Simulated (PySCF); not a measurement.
C$_{5}$H$_{9}$NSi (SMILES [H]/N=C\[C@H]1C=CC[SiH2]1)

Input

```
{"job": {"kind": "nmr", "xc": "PBE0", "basis": "pcSseg-1"}, "charge": 0, "multiplicity": 1}
N      1.920387    -1.024513     1.370531
C      1.910749    -0.263705     0.356686
C      0.808184    -0.085591    -0.654117
C     -0.212730    -1.195629    -0.624452
C     -1.447133    -0.947898    -0.161612
C     -1.808471     0.445375     0.279522
Si    -0.288791     1.444291    -0.265512
H      1.039199    -1.553759     1.416555
H      2.800099     0.370916     0.191207
H      1.264883     0.026288    -1.653158
H      0.081436    -2.201127    -0.946466
H     -2.194011    -1.747982    -0.103286
H     -1.987058     0.490534     1.368088
H     -2.738553     0.795205    -0.198312
H     -0.557906     2.252125    -1.493726
H      0.290810     2.334030     0.783387
```

Command:

```sh
OMP_NUM_THREADS=1 python probes_run.py task.json out
```

Geometry: PBE0-D3(BJ)/def2-SVP.

Computed with PySCF 2.14.0, PBE0/pcSseg-1, SCF density, gas phase, non-relativistic.

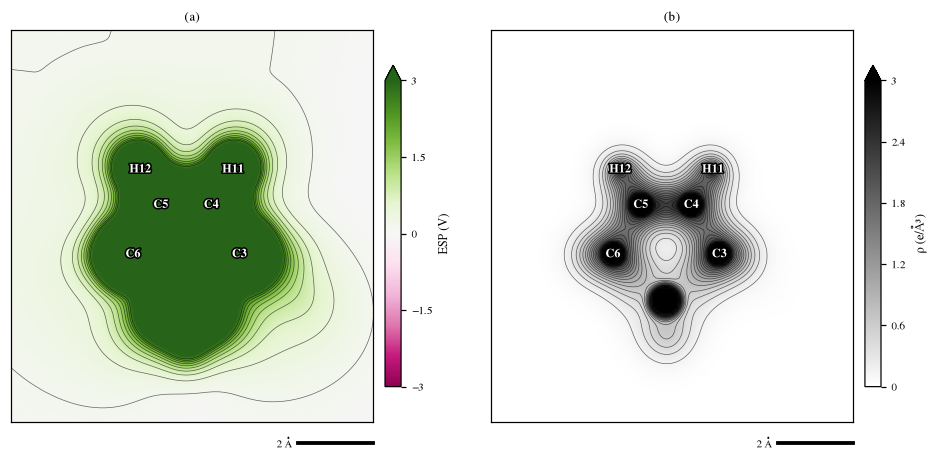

Figure 1. (a) molecular electrostatic potential; (b) total electron density on the plane of atoms C3, C4 and H11.

What do the fields say about this system?

The section cuts through C and H sites. C–C (1.34 Å): ρ is about 2.3 e/Å³ halfway. C–C (1.51 Å): ρ is about 1.7 e/Å³ halfway. C–H (1.10 Å): ρ is about 2 e/Å³ halfway. The potential has no marked negative region in this plane.

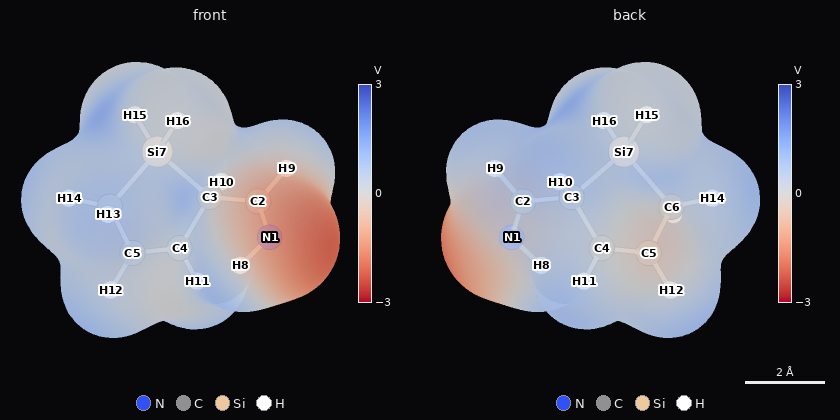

Figure 2. The electrostatic potential painted on the density surface at 0.002 e/bohr³, seen from the front and from behind; red is negative and blue positive.

Describe the electrostatic potential map.

The most negative region (about −2.2 V) lies over N1, the most positive (about +1.3 V) over Si7. N1 is a likely acceptor of a hydrogen bond.

How polar is the molecule by this calculation?

Its dipole moment is 2.85 D.

Time and hardware: the PBE0/pcSseg-1 NMR shielding run behind this (16 atoms in its input) needed 46 s of wall time on one thread of Arm Neoverse N1, with a peak memory of 0.81 GiB. The host was shared with other jobs, which can slow a run.
